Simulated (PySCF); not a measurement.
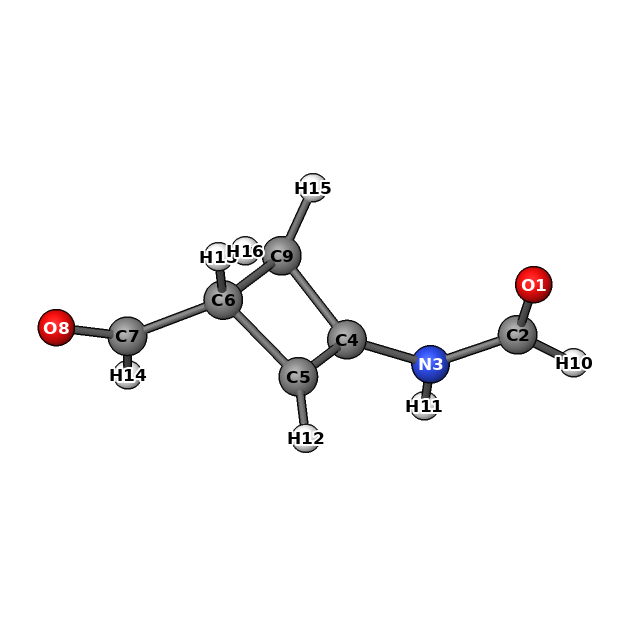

The questions are on isotropic NMR shieldings of the C atoms. Geometry: an image of a reaction path computed with GFN2-xTB, not a minimum. Method: GIAO PBE0/pcSseg-1 NMR shielding, non-relativistic, gas phase (PySCF 2.14.0).

List the isotropic NMR shieldings of the C atoms.

| atom | σ (ppm) |
| --- | --- |
| C2 | 27.0 |
| C4 | 33.3 |
| C5 | 41.5 |
| C6 | 138.1 |
| C7 | −18.2 |
| C9 | 149.5 |

Cost: the PBE0/pcSseg-1 NMR shielding run behind this (16 atoms in its input) took 48 s on one thread (processor not recorded).
